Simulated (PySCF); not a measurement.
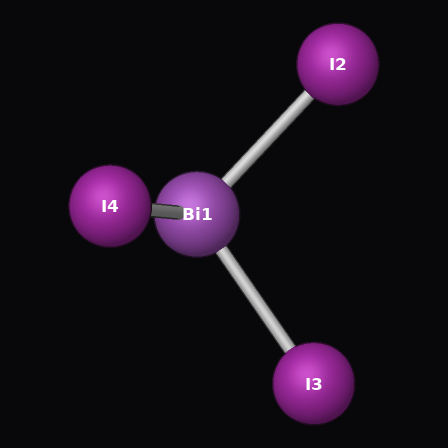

The questions are on atomic polar tensor charges. The computed structure is the end point of a B3LYP/def2-SVP with core potentials optimisation. Method: RKS-based B3LYP, Bi def2-SVP with ECP60, I def2-SVP with ECP28; scalar-relativistic core potentials; density fitting (PySCF 2.14.0).

List the atomic polar tensor charges.

```json
{"atom": "Bi1", "value (e)": "1.32"}
{"atom": "I2", "value (e)": "−0.44"}
{"atom": "I3", "value (e)": "−0.44"}
{"atom": "I4", "value (e)": "−0.44"}
```

Time and hardware: the PySCF run behind this (4 atoms in its input) needed 39 s on 4 threads (processor not recorded).
